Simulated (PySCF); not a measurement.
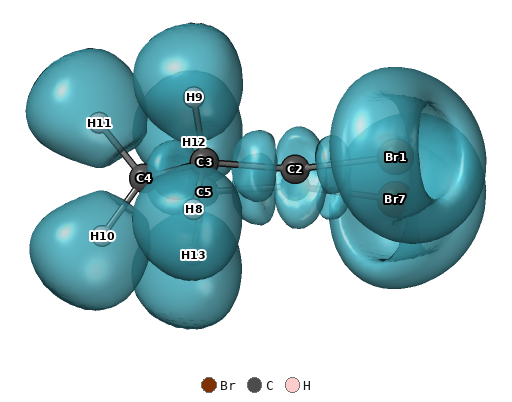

The picture shows: C₅H₆Br₂ (SMILES Br[C]1CCC[C+]1Br) (charge +1, doublet). Isosurface of the electron localisation function at 0.8 (cyan), seen from one side. Only the valence region is drawn (cores and ρ < 0.01 e/Å³ removed).

Geometry: GFN2-xTB.

The calculation used PySCF, UKS B3LYP, def2-TZVP-core on Br, pcH-1 on C H, non-relativistic, mean-field spin-orbit, GIAO.

```xyz
13

Br    3.0011   -0.1352   -0.8978
C     1.2197   -0.0446   -0.3950
C     0.7144   -0.4733    0.9264
C    -0.7998   -0.2333    0.8809
C    -1.1007    0.3780   -0.4931
C     0.2004    0.4322   -1.1925
Br    0.4195    1.0703   -2.9182
H     0.9726   -1.5198    1.1261
H     1.2062    0.0884    1.7296
H    -1.3451   -1.1674    1.0179
H    -1.1179    0.4303    1.6850
H    -1.5429    1.3789   -0.4213
H    -1.8320   -0.2040   -1.0656
```

Question: What do the ELF domains correspond to?

Answer: The surface consists of two regions between bonded Br–C atoms (shared pairs), five regions between bonded C–C atoms (shared pairs), six regions around hydrogen nuclei and two rings or bowls of non-bonding electrons around Br. Along the contacts the grid gives the following. C–C (1.38 Å): the ELF peaks at about 0.95 between the atoms, as expected for localised, covalent bonding. C–Br (1.85 Å): the ELF peaks at about 0.90 between the atoms (localised, covalent bonding).

Run time: the PySCF run behind this (13 atoms in its input) took 7.9 min of wall time on one thread of Arm Neoverse V2, with a peak memory of 1.5 GiB. The host was shared with other jobs.
